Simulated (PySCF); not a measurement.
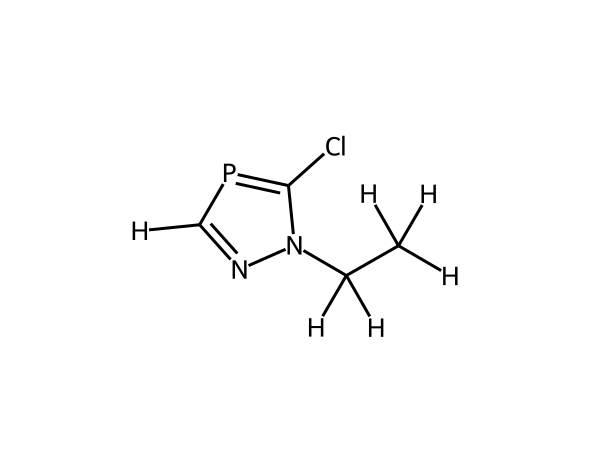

The computed structure is the end point of a GFN2-xTB optimisation. No frequency run is at hand to confirm it as a minimum. Properties computed with B3LYP/pcJ-1, gas phase (PySCF 2.14.0).

> Estimate the dipole moment.

2.09 D.

The geometry is semi-empirical. Around P such bond lengths and angles can be off by a tenth of an ångström or more and by several degrees, and values that hang on the shape move with them.

Timing: the B3LYP/pcJ-1 indirect spin-spin coupling run behind this (14 atoms in its input) took 3.3 min of wall time on one thread (processor not recorded).
